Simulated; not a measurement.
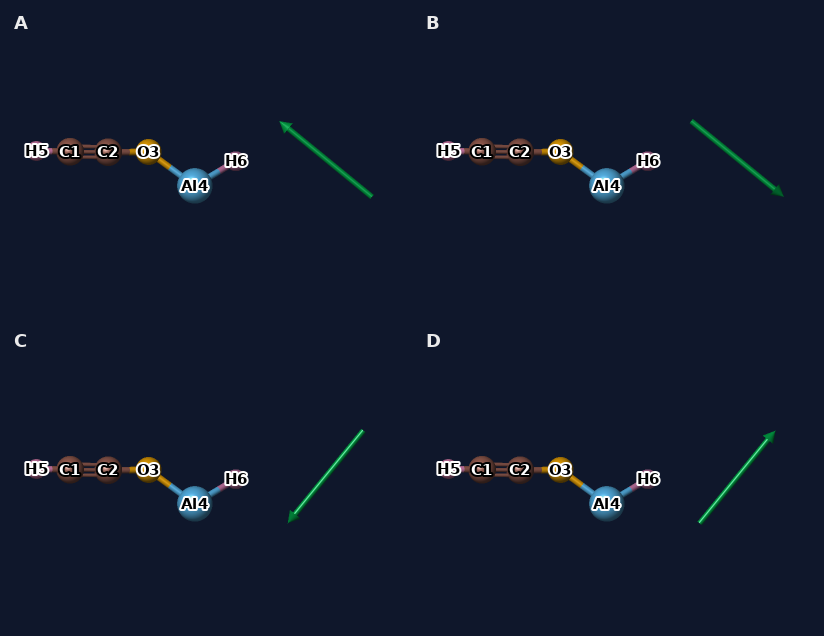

The same molecule four times, each with an arrow. State: neutral, doublet. The geometry was computed by an optimisation with PBE0-D4/def2-TZVP. No frequency run is at hand to confirm it as a minimum. Level of theory: UKS PBE0-D4/def2-TZVP.

Which arrow points along the dipole moment, from the negative to the positive end?

B. The dipole moment is 2.05 D; it points from the side of H5 to the side of H6 (the outermost atoms at the two ends).

The PBE0-D4/def2-TZVP relaxation behind this (6 atoms in its input) took 41 s on 2 threads of Intel Xeon Platinum 8375C. The host was shared with other jobs. The program was a development build.
